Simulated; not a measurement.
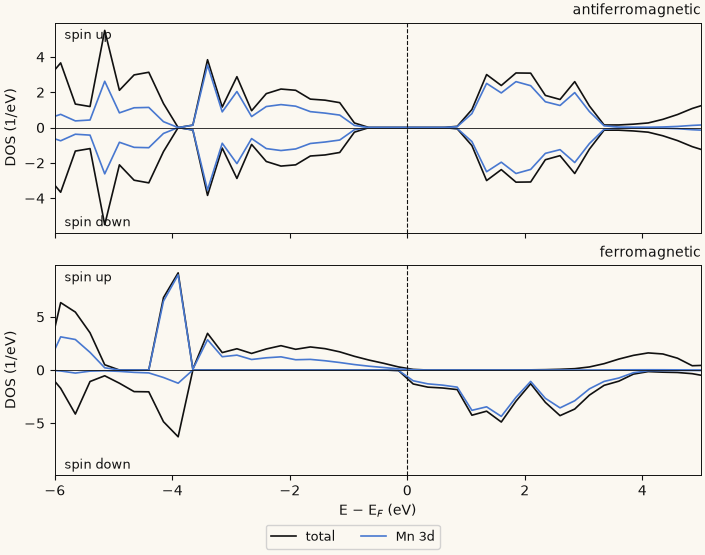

Spin-resolved densities of states of MnS, space group F-43m, 4 atoms in the cell, in two magnetic states on the same cell (spin down negative; each from its own Fermi level). Computed with an electronic-structure code: DFT with r2SCAN, PAW plane waves, spin-polarised, 4×5×6 k mesh, Gaussian smearing of 0.018 eV.

How does the magnetic order change the electronic structure?

Answer. Antiferromagnetic: net moment 0.0 μB, local moments 9.0 μB in all, gap 1.72 eV; ferromagnetic: net moment 9.9 μB, local moments 9.9 μB in all, metal.

Which of these states is lowest in energy?

Answer. The antiferromagnetic one; the ferromagnetic state lies 173 meV an atom higher. Other orders weren't compared here.

The structure was built from a prototype or by substitution, so it need not be a known phase.

Of two timed runs behind this (inputs of 4 atoms), the shorter took 73 s of wall time and the longer 92 s, on one thread (processor not recorded). The program was a development build.
